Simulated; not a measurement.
For Ir in [Xe] 4f14 5d7 6s2, the spin moment of the 5d shell is fixed at a series of values. Theory: scalar-relativistic Kohn-Sham, PBE, spin-polarised, spherical densities, point nucleus (computed with the in-house radial solver). Wanted, and plotted below: the energy and the exchange splitting.

The energy falls with the moment, to −1.37 eV at M = 3 μB, the largest moment run, in line with Hund's first rule (at fractional spins the functional's fractional-spin error adds to the fall). A fit E = −I M²/4 gives an exchange integral I of about 0.61 eV, and the exchange splitting grows nearly in proportion to M, to 1.84 eV (0.61 eV per μB).

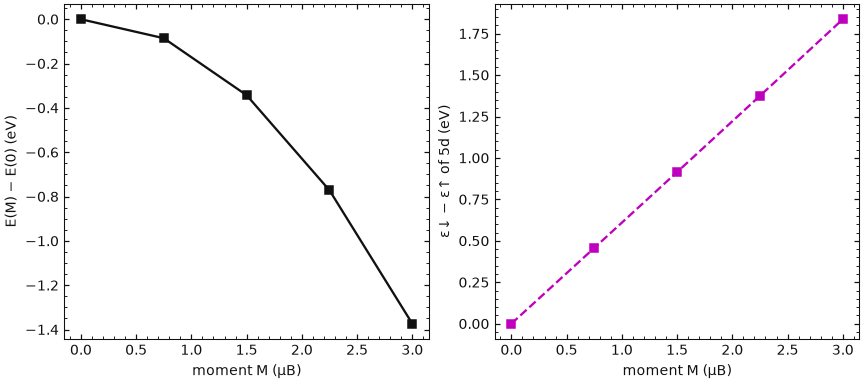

Time and hardware: 5 timed runs behind this took 0.34 to 0.35 s of wall time each (median 0.35 s), on one thread (processor not recorded).
